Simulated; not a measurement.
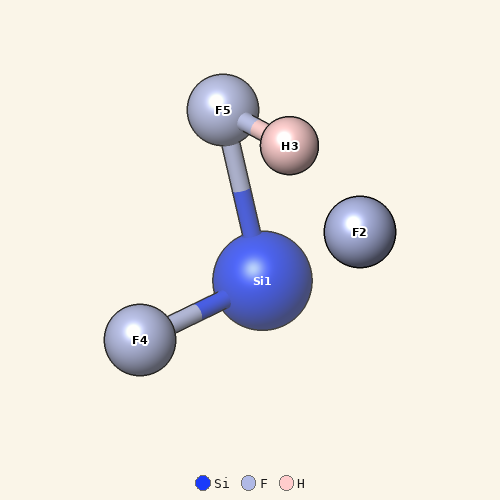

The system is the reacting system F3HSi; the picture shows the reference structure. 
- First axis: distance F2–H3 (bond that forms). Second axis: distance Si1–F2 (bond that breaks).
- Relaxed at each point: all other coordinates.
- The grid has 13 × 13 points.
- Points are written as (first, second).
- Energies: kcal/mol, counted from the lowest grid point.
- Energies and slopes of some neighbouring points disagree (a jump in structure or state, or too coarse a mesh). The reference is spin-restricted, so regions where a bond is pulled apart into radicals lie too high.
- Theory: RHF/def2-SVP.

Its coordinates:

```tsv
atom	x (Å)	y (Å)	z (Å)
Si	-0.9125	0.0260	0.5044
F	0.3022	-1.2141	-0.4842
H	0.3806	-0.0773	-0.8526
F	0.2000	0.3299	1.6222
F	0.0298	0.9355	-0.7898
```

Range: distance F2–H3 (bond that forms) from 0.819 to 2.319 Å; distance Si1–F2 (bond that breaks) from 1.539 to 2.739 Å.

### What will the energy surface look like?

The lowest grid point is at (0.886 Å, 2.615 Å). Some other grid points that lie below all their computed neighbours, which need not make them true minima: (1.866 Å, 1.667 Å) (1.4 kcal/mol higher). The highest grid point, (2.319 Å, 2.739 Å), lies 89 kcal/mol above the lowest.

```
second ↓, first →  0.819  0.886  0.979  1.084  1.199  1.321  1.450  1.584  1.723  1.866  2.013  2.164  2.319
            2.739      7      0      3     16     34     49     59     66     72     78     82     86     89
            2.615      7      0      3     16     33     46     55     61     66     71     75     78     81
            2.494      7      0      3     16     32     43     50     55     60     63     67     69     72
            2.377      8      0      3     16     31     39     45     49     52     55     58     60     62
            2.262      9      1      4     16     29     35     39     41     44     46     48     50     52
            2.151     10      3      5     17     26     30     32     34     35     37     38     40     41
            2.044     13      5      7     18     24     25     25     26     26     27     28     29     30
            1.941     16      8      9     19     21     20     19     18     18     18     18     19     20
            1.843     22     13     14     20     19     16     13     11     10     10     10     10     11
            1.751     29     20     20     23     19     14      9      6      4      4      4      4      4
            1.667     39     30     29     29     21     12      6      3      2      1      2      2      3
            1.593     51     42     41     38     23     13      7      4      2      2      2      2      3
            1.539     64     54     53     42     27     17     10      7      5      5      5      5      5
```

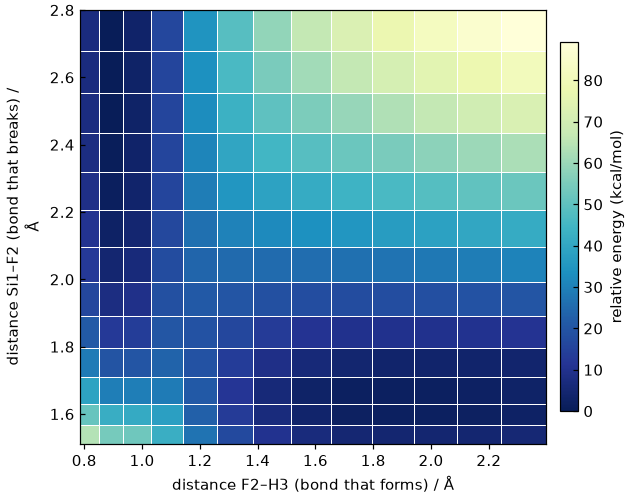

The picture shows one coloured cell a grid point.

The whole map (169 points run) took 8.8 min on 1 thread of Arm Neoverse V2, with other jobs on the host.
